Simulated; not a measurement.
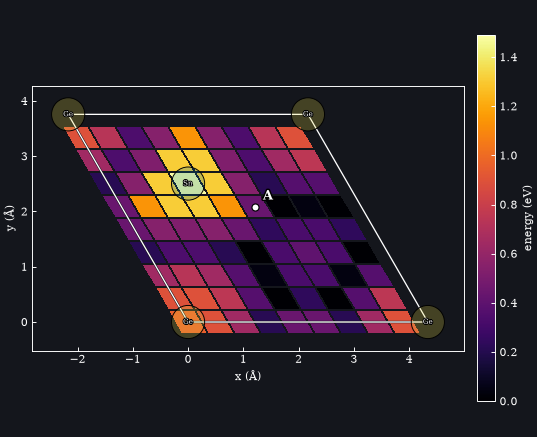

C on a two-dimensional sheet of SnGe of the honeycomb type (2 atoms of substrate and one adsorbate in a 1 × 1 cell). C is moved over the surface cell; relaxed at each place: the height of the adsorbate's atoms; substrate rigid; the origin of the map has the adsorbate above Ge1. Places are given modulo a cell vector. The map is drawn in real space over the plane of the surface. The grid has 9 × 9 points; 19 points were computed and 62 follow by symmetry. All energies are given in eV relative to the lowest grid point. At some places the adsorbate sinks to or below the level of the top layer. The magnetic moment jumps between some neighbouring points. With one adsorbate in each 1 × 1 cell, its nearest image is 4.3 Å away, so neighbouring adsorbates interact. Method: DFT PBE+D3(BJ), scalar-relativistic, plane waves, PAW. Settings: cutoff 420 eV, k-mesh 6×6×1, gaussian smearing 0.05 eV, spin-polarised.

The picture shows one coloured cell a grid point, labelled circles for the atoms of the top layer, the outline of one cell of the plane, the point A.

**Is A at rest? If not, where is it pushed?**

A, at (5/9, 5/9) of the cell vectors, is not a stationary point. The computed force is 1.7 eV/Å in the plane, pointing right in the picture (components 1.7 and 0.4 eV/Å).

PAW datasets: the set soft_1.

Run time: the run behind this (3 atoms in its input) needed 35 min (wall time) on one thread of Arm Neoverse V2. The command was `dft run input.yaml --threads 1 --pin off --max-ram 3072MiB --backend cpu --events-out ev --progress --plain --runs-dir out`. The host was shared with other jobs. The program was a development build.
